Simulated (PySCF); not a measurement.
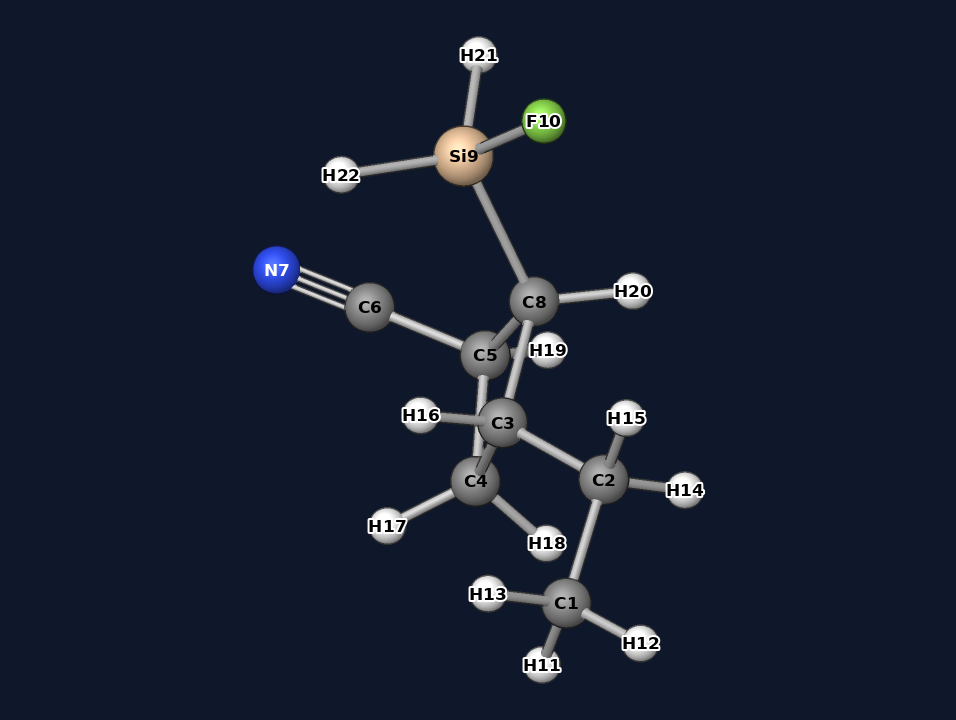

The questions are on isotropic NMR shieldings of the C atoms. The computed structure is the end point of a GFN2-xTB optimisation. No frequency run is at hand to confirm it as a minimum. Properties computed with GIAO PBE0/pcSseg-1 NMR shielding, non-relativistic, gas phase (PySCF 2.14.0).

Give the isotropic NMR shieldings of the C atoms atom by atom.

```csv
atom,σ (ppm)
C1,174.0
C2,150.2
C3,147.0
C4,152.6
C5,171.6
C6,59.6
C8,157.5
```

The geometry is semi-empirical. Around Si such bond lengths and angles can be off by a tenth of an ångström or more and by several degrees, and values that hang on the shape move with them.

Cost: the PBE0/pcSseg-1 NMR shielding run behind this (22 atoms in its input) took 56 s of wall time on one thread of Arm Neoverse V2, with a peak memory of 1.1 GiB. The host was shared with other jobs, which can slow a run.
